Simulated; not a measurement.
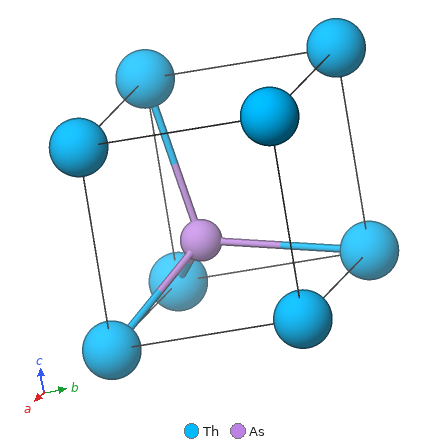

System: a slab cut from ThAs (slab content Th₃As₃), space group F-43m (No. 216) (cell built by us, not taken from a database). The picture shows the bulk cell.

The given structure:
```
CELL_PARAMETERS angstrom
0.00000 3.27631 3.27631
3.27631 0.00000 3.27631
3.27631 3.27631 0.00000
ATOMIC_POSITIONS crystal
Th 0.00000 0.00000 0.00000
As 0.25000 0.25000 0.25000
```

One of the inputs:
```
crystal:
  lattice:
    - [4.6334024205, 0.0, 0.0]
    - [-2.3167012102, 4.0126442021, 0.0]
    - [0.0, 0.0, 23.5121037774]
  atoms:
    - { symbol: Th, position: [0.3333333333, 0.6666666667, 0.3189846417] }
    - { symbol: As, position: [0.6666666667, 0.3333333333, 0.3592102769] }
    - { symbol: Th, position: [0.6666666667, 0.3333333333, 0.4798871824] }
    - { symbol: As, position: [0.0, 0.0, 0.5201128176] }
    - { symbol: Th, position: [0.0, 0.0, 0.6407897231] }
    - { symbol: As, position: [0.3333333333, 0.6666666667, 0.6810153583] }
basis:
  ecutwfc: 420
kpoints:
  mp_grid: { grid: [9, 9, 1] }
hamiltonian:
  xc: pbesol
scf:
  occupations: { method: gaussian, width: 0.1 }
output:
  forces: true
  eigenvalues: true
  write_density: true
  write_potential: true
  elf: true
  volumetric_format: npy
relax:
  adjacent_minimum: "off"
  f_tol: 0.02
  max_steps: 60
efield:
  axis: 3
  dipole_correction: true
  ramp_width: 0.04
```

Run as:
```bash
dft run input.yaml --threads 2 --pin off --max-ram 4096MiB --backend cpu --events-out ev --progress --plain --runs-dir out
```

Computed with an electronic-structure code: spacing and rumpling of the atomic planes of a slab cut from the relaxed bulk cell along the Miller plane (conventional indices), bottom to top, after all atoms relax, plane waves with PAW datasets, Γ-centred k mesh. Level: PBEsol, no spin polarisation.

space group in which the indices count 216; Miller index h 1; Miller index k 1; Miller index l 1; top plane As; bottom plane Th; planes 6; surface cell (1, 1); slab thickness as cut 8.51 Å; vacuum 15 Å; surface area 18.59 Å²; surface a 4.633 Å; surface b 4.633 Å; surface angle 120 °; slab atoms 6; wave cutoff 420 eV; k mesh 9×9×1; occupations Gaussian; smearing width 0.1 eV; boundary dipole corrected.

Predict the spacing change of each pair of planes. The cases: 1–2; 2–3; 3–4; 4–5; 5–6.

The least value, −0.373 Å, is that of 1–2, and the largest, 0.071 Å, that of 3–4.

```csv
pair of planes,spacing change (Å),spacing to next (Å),content of the two planes
1–2,-0.373,0.573,Th and As
2–3,0.017,2.854,As and Th
3–4,0.071,1.017,Th and As
4–5,0.021,2.859,As and Th
5–6,-0.080,0.866,Th and As
```

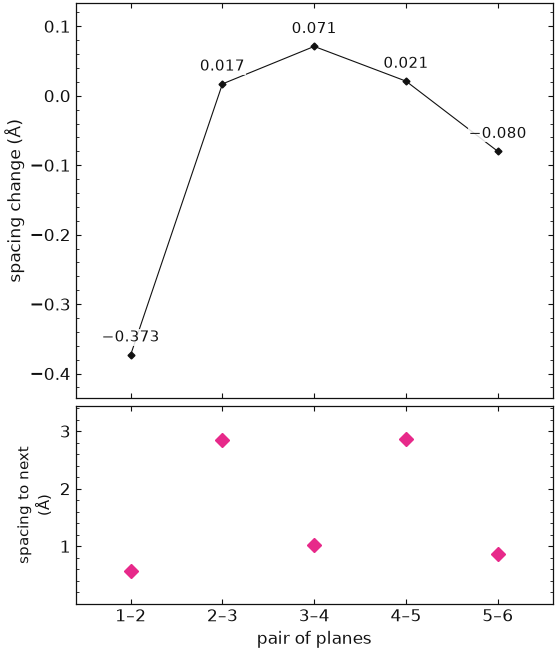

Keep in mind: f shell without a Hubbard U; no spin-orbit coupling, which matters for these elements; xc potential rough in thin density.

Wall times: PBEsol single point (3 runs, 2 to 6 atoms), 2.6 to 19 s each; PBEsol relaxation (6 atoms), 89 s. They ran on 2 threads of Intel Xeon Platinum 8259CL (Skylake/Cascade Lake). The times give a sense of scale, and aren't a controlled comparison. The hosts were shared with other jobs. The program was a development build.
